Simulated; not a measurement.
## Single-point calculation, with input and output: ScPd$_{3}$

- system: ScPd$_{3}$ (Pm-3m, 4 atoms in the cell)
- method: DFT, revPBE, plane waves, PAW, Ueff = 2 eV on Pd d, no spin polarisation

The structure was built on a prototype by a generator; it need not be a known phase. Figures and captions count atoms from 1; the log counts them from 0 in places.

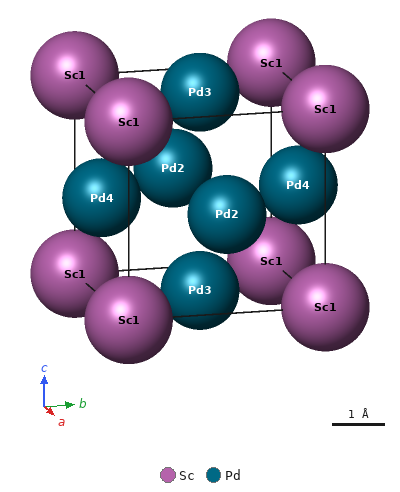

Fig. 1: The structure (spheres-only view of the cell of the calculation, seen slightly off an axis; atoms are numbered from 1 in the order of the input). An atom can appear more than once, as a periodic image.

### Results in brief

| quantity | value |
| --- | --- |
| outcome | converged |
| space group (tolerance 0.01 Å) | Pm-3m (221) |
| electrons treated | 65 |
| free energy | −23075.7278 eV |
| Fermi energy | 17.635 eV |
| pressure | 9.05 GPa |
| largest force (length of the vector) | under 0.001 eV/Å |
| hardware | 4 threads of Arm Neoverse V2, 24 GiB of memory available, shared host |
| wall time | 2.5 s (CPU time 9.4 s) |
| peak memory | 0.49 GiB |

### Notes

Settings chosen away from the usual ones: hamiltonian.hubbard = {"sites": [{"species": "Pd", "l": "d", "u_eff": 2.0}], "double_counting": "fll"}, scf.initial_density.chi_scale = 0.1, hamiltonian.xc = "revpbe". The cell is under a pressure of 9.1 GPa at this level, so it is not at its equilibrium volume.

### The input
```yaml
crystal:
  lattice:
    - [3.9690020693, 0.0, 0.0]
    - [0.0, 3.9690020693, 0.0]
    - [0.0, 0.0, 3.9690020693]
  atoms:
    - { symbol: Sc, position: [0.0, 0.0, 0.0] }
    - { symbol: Pd, position: [0.0, 0.5, 0.5] }
    - { symbol: Pd, position: [0.5, 0.5, 0.0] }
    - { symbol: Pd, position: [0.5, 0.0, 0.5] }
basis:
  ecutwfc: 500
  ecutrho_ratio: 4
kpoints:
  mp_grid: { grid: [8, 8, 8] }
hamiltonian:
  xc: revpbe
  hubbard: { sites: [{ species: Pd, l: d, u_eff: 2.0 }], double_counting: fll }
scf:
  occupations: { method: gaussian, width: 0.05 }
  initial_density: { chi_scale: 0.1 }
output:
  forces: true
  stress: true
  write_density: true
  write_potential: true
  elf: true
  volumetric_format: npy
```

Run as:
```bash
dft run input.yaml --threads 4 --pin off --max-ram 9216MiB --backend cpu --events-out ev --progress --plain --runs-dir out
```

### Log
```
Sc: projections on atomic orbitals take those of the free atom [Ne] 3s2 3p6 3d1 4s2, of charge +0.00 (hamiltonian.pseudopotentials.projection_atoms); the dataset's partial waves leave at most 3.7e-7 of an orbital's norm unspanned inside its sphere
Pd: projections on atomic orbitals take those of the free atom [Ar 3d10] 4s2 4p6 4d10, of charge +0.00 (hamiltonian.pseudopotentials.projection_atoms); the dataset's partial waves leave at most 1.0e-5 of an orbital's norm unspanned inside its sphere
Engine: dft, aarch64-unknown-linux-gnu
Pseudopotentials: kind: paw
Pseudopotential: Sc, paw, valence charge 11, recommended cutoff 420 eV (normal), Sc.paw
Pseudopotential: Pd, paw, valence charge 18, recommended cutoff 420 eV (normal), Pd.paw
Functional definition: revPBE
  parameter kappa = 1.245
  parameter beta = 0.06672455060314922
  exchange = pbe_x(kappa = kappa, mu = beta*pi^2/3)
  correlation = pbe_c(beta = beta)
Crystal: 4 atoms, lattice volume = 62.524 Å³
Basis set: ecut = 500 eV, 1575 PW (Γ), exchange–correlation on 60×60×60 points (8 copies of the dense FFT grid, shifted against one another)
Bands: 39, of which v1, the nominal top of the filled ones, is band 33 counted from 1 (32 counted from 0)
Symmetry: 48 space group operations
Space group: Pm-3m (ITA 221), of the structure as read, at distance tolerance 4.0e-5 Å
k-points: 35 of 512
Non-local potential: Sc, projectors of the file, l = 0: 3, l = 1: 2, l = 2: 3, l = 3: 1
Non-local potential: Pd, projectors of the file, l = 0: 2, l = 1: 2, l = 2: 2, l = 3: 1
PAW form: soft (Blöchl's): semilocal exchange-correlation on the pseudo side does not see the compensation charge
PAW frozen core: Sc, regenerated for the run's functional, and the local potential with it (the file was generated under x = pbe(κ = 0.804, μ = 0.2195149727645171), c = pbe(β = 0.06672455060314922))
PAW frozen core: Pd, regenerated for the run's functional, and the local potential with it (the file was generated under x = pbe(κ = 0.804, μ = 0.2195149727645171), c = pbe(β = 0.06672455060314922))
PAW one-centre angular grid: Sc, 590 points (default); XC on 64 Gauss nodes
PAW one-centre angular grid: Pd, 590 points (default); XC on 64 Gauss nodes
Initial density: superposition of atomic densities (chi_scale 0.1, normalization cell, long waves kept (reshape's long-wave potential 0.00 eV rms))
Initial wavefunctions: pseudopotential atomic-orbital guess
Functional: x = revpbe(κ = 1.245, μ = 0.2195149727645171), c = pbe(β = 0.06672455060314922)
SCF iter   1: F=—  HF=-23090.247829 eV  |F-HF|=—  |Δ(HF+E_count)|=         —  Δρ=4.47e-1  dr2=2.32e2  ethr=3.10e-3  ⟨swp⟩=5.3  Hψ=4241  notcnv=0
preconditioner: auto → Kerker (q_TF=auto, 2.746 Å⁻¹)  [metal: Δε(μ)=0.021 eV  Ē_g=4.186 eV  σ=0.050 eV  W_gap=0.23  n_scr=26 (ndim 8)  ℏωp=27.0 eV  f_vac=0.000  D(μ)=7.51/eV (n_scr^D=92)]
SCF iter   2: F=—  HF=-23081.999009 eV  |F-HF|=—  |Δ(HF+E_count)|=    8.25e0  Δρ=1.98e-1  dr2=2.58e1  ethr=3.10e-3  ⟨swp⟩=4.1  Hψ=3773  notcnv=0  defer=44
preconditioner: auto → Resta (q_TF=auto, 2.746 Å⁻¹)  ε∞=7.6  [insulator: Δε(μ)=0.160 eV  Ē_g=11.429 eV  σ=0.050 eV  W_gap=0.51  n_scr=26 (ndim 8)  ℏωp=29.3 eV  f_vac=0.000  D(μ)=1.50/eV (n_scr^D=6)  ε∞_Penn≈7.6]
SCF iter   3: F=—  HF=-23077.710742 eV  |F-HF|=—  |Δ(HF+E_count)|=    4.29e0  Δρ=9.97e-2  dr2=7.89e0  ethr=3.10e-3  ⟨swp⟩=2.6  Hψ=2892  notcnv=0  defer=52
SCF iter   4: F=—  HF=-23076.007762 eV  |F-HF|=—  |Δ(HF+E_count)|=    1.70e0  Δρ=3.48e-2  dr2=1.23e0  ethr=3.10e-3  ⟨swp⟩=3.1  Hψ=2550  notcnv=0  defer=49
SCF iter   5: F=—  HF=-23075.767307 eV  |F-HF|=—  |Δ(HF+E_count)|=   2.40e-1  Δρ=1.22e-2  dr2=1.77e-1  ethr=1.89e-3  ⟨swp⟩=2.5  Hψ=1743  notcnv=0  defer=53
SCF iter   6: F=—  HF=-23075.728962 eV  |F-HF|=—  |Δ(HF+E_count)|=   3.83e-2  Δρ=2.33e-3  dr2=6.58e-3  ethr=2.72e-4  ⟨swp⟩=2.6  Hψ=2172  notcnv=0  defer=52
SCF iter   7: F=—  HF=-23075.727987 eV  |F-HF|=—  |Δ(HF+E_count)|=   9.75e-4  Δρ=8.58e-4  dr2=8.65e-4  ethr=1.01e-5  ⟨swp⟩=1.5  Hψ=1414  notcnv=0  defer=51
SCF iter   8: F=—  HF=-23075.727820 eV  |F-HF|=—  |Δ(HF+E_count)|=   1.67e-4  Δρ=9.73e-5  dr2=1.04e-5  ethr=1.33e-6  ⟨swp⟩=2.1  Hψ=1829  notcnv=0  defer=51
SCF iter   9: F=—  HF=-23075.727825 eV  |F-HF|=—  |Δ(HF+E_count)|=   4.58e-6  Δρ=1.43e-5  dr2=1.75e-7  ethr=1.60e-8  ⟨swp⟩=2.0  Hψ=1855  notcnv=0  defer=51
SCF iter  10: F=-23075.727825 eV  HF=-23075.727825 eV  |F-HF|=1.37e-8  |Δ(HF+E_count)|=   2.12e-9  Δρ=4.24e-6  dr2=1.73e-8  ethr=1.54e-10  ⟨swp⟩=12.5  Hψ=8592  notcnv=0
SCF 1 converged in 10 iterations: F = -23075.727825 eV  dr2 = 1.73e-8
  greatest PAW one-centre occupation: 1.000 electrons in one spin orbital (limit 2), on the Pd atom at site 3 (counted from 0), in its partial waves of l = 0
```

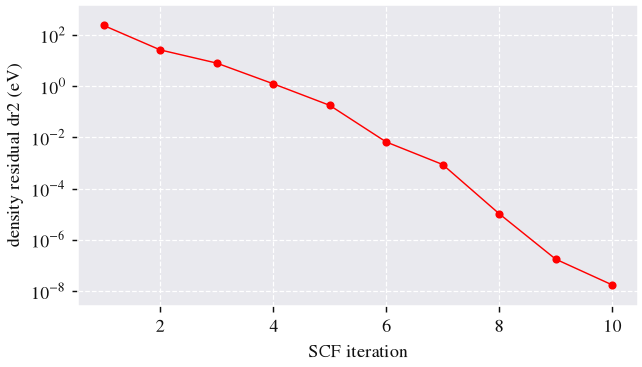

Fig. 2: Convergence of the self-consistent field: density residual dr2 against the SCF iteration. The residual falls at every step.

```
SCF converged after 10 iterations
Free energy (F): -23075.727825 eV
Harris-Foulkes:  -23075.727825 eV  (|F-HF|=1.37e-8)
Internal energy: -23075.723474 eV  (E = F + TS)
E sigma→0 (E₀):  -23075.725650 eV
Entropy (-TS):   -0.004351 eV (-1.088 meV/atom)
Fermi energy:    17.634627 eV
--- Per-component energies (eV) ---
  E_band       = -600.465778
  E_kinetic    = 1814.803653
  E_local      = -6443.512780  (includes V_loc(G=0)·N_el)
  E_nonlocal   = 728.817550
  E_hartree    = 2600.738244
  E_xc         = -615.577957
  E_vxc        = -769.989513  (∫ρ·V_xc dr)
  E_hubbard    = 1.375820  (on-site DFT+U / exact-exchange correction)
  E_vhub       = -25.801822  (the Hubbard potential's part of the band-sum identity)
  E_paw        = -12226.949063  (= ΣΔE_a)
  E_vpaw       = -1106.265751  (= ΣTr[D̂ρ^β])
  E_aug_tail   = 0.000327  (compensation charges beyond the density's cutoff)
  E_ewald      = -8935.146934
  E_core_change = -0.272336  (= ΣΔE_core)
  E_smearing   = -0.004351  (= −TS)
  E_closure    = -0.000000  (closes the sum)
  Σ components = -23075.727825   (vs F -23075.727825, Δ=0.00e0)
--- Forces (eV/Å), atoms counted from 1 ---
  atom   1  Sc    -0.00000000     0.00000000     0.00000000
  atom   2  Pd     0.00000000    -0.00000000    -0.00000000
  atom   3  Pd     0.00000000    -0.00000000     0.00000000
  atom   4  Pd     0.00000000    -0.00000000    -0.00000000
  max |Σ_I F_I| component: 3.34e-28 eV/Å
--- Stress (GPa, compression-positive) ---
        9.054254      -0.000000       0.000000
        0.000000       9.054254       0.000000
        0.000000       0.000000       9.054254
  P = ⅓ Tr σ = 9.0543 GPa (90.543 kbar)
--- Band table (eV; the first three rows and the last of 35) ---
  k-point 0: bands = ["-65.7269", "-65.6853", "-65.6853", "-31.9279", "-31.5847", "-31.5847", "-31.5847", "-31.4920", "-31.4920", "-31.4920", "-31.2991", "-31.2991", "-31.2991", "-10.4737", "-10.4737", "-10.4737", "11.2834", "12.3049", "12.5081", "12.5081", "12.7807", "12.7807", "12.7807", "15.0557", "15.0557", "15.0557", "16.3964", "16.3964", "17.0166", "17.4944", "17.4944", "17.4944", "20.5551", "20.5551", "21.3425", "21.3425", "21.3425", "21.4562", "21.4562"]
  k-point 1: bands = ["-65.7254", "-65.6867", "-65.6851", "-31.9345", "-31.5805", "-31.5805", "-31.5716", "-31.4935", "-31.4935", "-31.4926", "-31.3057", "-31.3024", "-31.3024", "-10.4807", "-10.4755", "-10.4755", "11.4670", "12.4075", "12.5819", "12.6405", "12.8418", "12.8793", "12.8793", "14.9707", "15.0924", "15.0924", "16.2840", "16.4075", "16.9046", "17.1282", "17.1282", "17.4947", "20.0048", "20.4653", "20.6230", "20.6230", "21.0926", "21.4410", "22.5116"]
  k-point 2: bands = ["-65.7215", "-65.6903", "-65.6847", "-31.9492", "-31.5689", "-31.5689", "-31.5392", "-31.4983", "-31.4983", "-31.4939", "-31.3240", "-31.3106", "-31.3106", "-10.4976", "-10.4796", "-10.4796", "11.9684", "12.6866", "12.7808", "13.0079", "13.0127", "13.1692", "13.1692", "14.7421", "15.1615", "15.1615", "15.9924", "16.3592", "16.3592", "16.3954", "16.6185", "17.4954", "18.5858", "20.0242", "20.0242", "20.2475", "20.7818", "21.4059", "23.9104"]
  k-point 34: bands = ["-65.7030", "-65.7030", "-65.7030", "-31.9403", "-31.6111", "-31.6111", "-31.6111", "-31.5517", "-31.4125", "-31.4125", "-31.4125", "-31.2616", "-31.2616", "-10.4951", "-10.4951", "-10.4951", "12.4754", "12.6430", "12.6430", "12.6430", "14.3858", "14.3858", "14.3858", "15.1588", "15.1588", "15.1588", "15.4502", "15.4502", "17.1386", "17.1386", "17.1386", "19.0227", "19.0227", "19.0227", "19.0453", "20.1524", "20.1524", "20.1524", "21.1100"]
Occupation matrices written to [file]
```

### File rho_z.tsv
```
# z_ang	rho[e/angstrom^3]
# format = dft-planar-average/11
# lattice	3.969002069	0.000000000	0.000000000
# lattice	0.000000000	3.969002069	0.000000000
# lattice	0.000000000	0.000000000	3.969002069
# sites	4
# site	21	0.000000000	0.000000000	0.000000000
# site	46	0.000000000	1.984501035	1.984501035
# site	46	1.984501035	1.984501035	0.000000000
# site	46	1.984501035	0.000000000	1.984501035
0.000000	1.687953e0
0.132300	1.615308e0
0.264600	1.406509e0
0.396900	1.099368e0
0.529200	7.699757e-1
0.661500	5.063505e-1
0.793800	3.548876e-1
0.926100	3.029777e-1
1.058401	3.219112e-1
1.190701	4.154147e-1
1.323001	6.255315e-1
1.455301	9.734044e-1
1.587601	1.401255e0
1.719901	1.799642e0
1.852201	2.073009e0
1.984501	2.169181e0
2.116801	2.073009e0
2.249101	1.799642e0
2.381401	1.401255e0
2.513701	9.734044e-1
2.646001	6.255315e-1
2.778301	4.154147e-1
2.910602	3.219112e-1
3.042902	3.029777e-1
3.175202	3.548876e-1
3.307502	5.063505e-1
3.439802	7.699757e-1
3.572102	1.099368e0
3.704402	1.406509e0
3.836702	1.615308e0
```

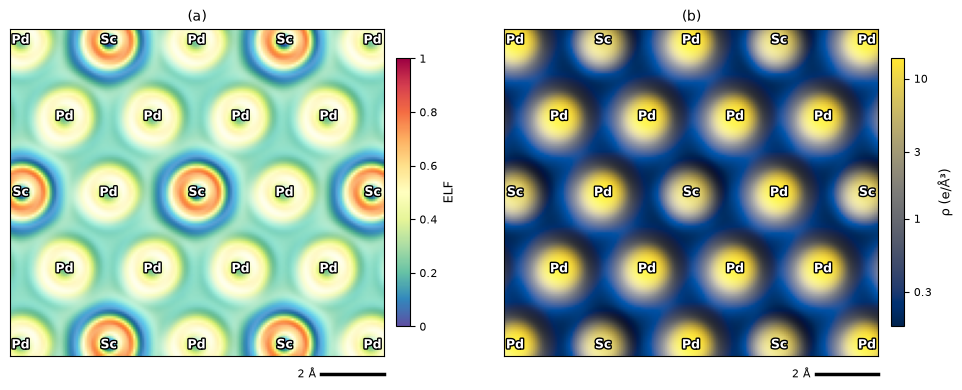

Fig. 3: (a) ELF; (b) valence charge density (pseudo) on the (111) plane of the conventional cell. Atoms in the plane: Sc and Pd. Sc–Pd (2.81 Å): ρ is about 0.22 e/Å³ halfway, with its minimum of 0.2 e/Å³ about 1.3 Å from Sc; the ELF is about 0.20 at the midpoint; no localised pair between them. Pd–Pd (2.81 Å): ρ is about 0.28 e/Å³ halfway; the ELF is about 0.20 at the midpoint; no shared electron pair. Away from the nuclei the density in this plane falls to 0.17 e/Å³ at its lowest. The strong features right at Sc and Pd lie inside the PAW spheres (semicore, d or f shells) and say nothing about bonding. Core electrons are frozen (PAW), so the fields are smoothed inside the atomic spheres.

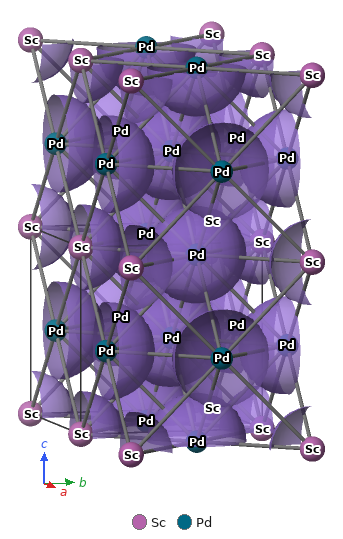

Fig. 4: Isosurface of the valence electron density at 0.6 e/Å³ (purple), seen slightly off an axis. Sticks mark near contacts. The outline is the cell set on symmetry axes. At this value the density breaks into separate islands; it holds about 80 % of the electrons treated as valence (semicore included). It is pinched off along the Sc–Pd (2.81 Å) and Pd–Pd (2.81 Å) contacts. On the grid the lowest density along these lines, outside the cores, is 0.2 e/Å³ (Sc–Pd, 2.81 Å) and 0.28 e/Å³ (Pd–Pd, 2.81 Å).
